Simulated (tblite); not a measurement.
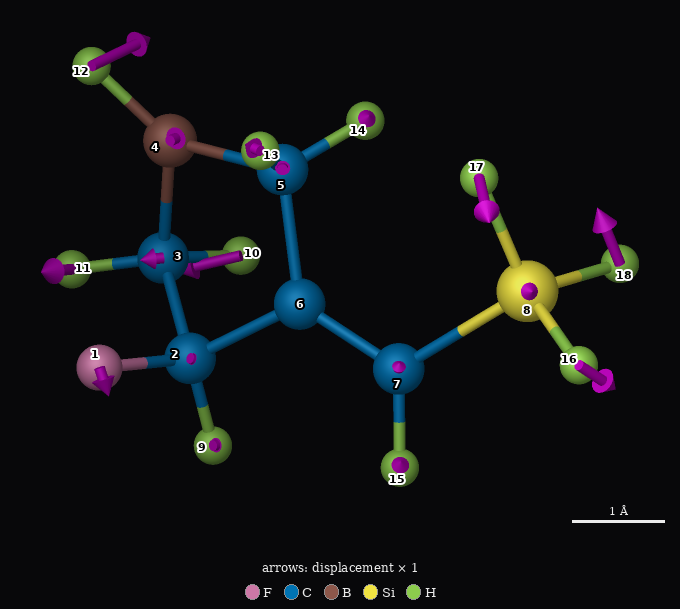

A relaxation of C5H10BFSi. The starting structure is drawn; purple arrows show the displacements, at their true length. The two geometries are superimposed by the best rigid fit.

Style: ball-and-stick. Shown from a free direction.

Level of theory: GFN2-xTB geometry optimisation, gas phase in tblite 0.8.0. 

**Atoms of which element are displaced furthest, and by how much?**

Hydrogen: up to 1.03 Å, against 0.34 Å for fluorine.

**What did the optimiser do to the structure, and how much energy did it gain?**

H12 moves most after the best rigid fit: 1.03 Å. Largest moves by element: H 1.03 Å, F 0.34 Å, B 0.30 Å, C 0.26 Å, Si 0.19 Å. Among the contacts that change: C7–Si8 1.836 → 1.879 Å, F1–C2 1.362 → 1.395 Å, B4–H12 1.196 → 1.166 Å, B4–C5 1.600 → 1.572 Å. Among the angles between lasting bonds that change: F1–C2–H9 114.0° → 104.8°, H13–C5–H14 113.7° → 105.2°, H10–C3–H11 114.4° → 106.0°. Among other motions, torsion angles change about C3–B4 by about 40°, C7–Si8 by about 35°, B4–C5 by about 35°. After 107 geometry steps the energy has fallen by 54.3 kJ/mol. The run took 0.77 s on 1 thread of Arm Neoverse V1, with other jobs on the host.
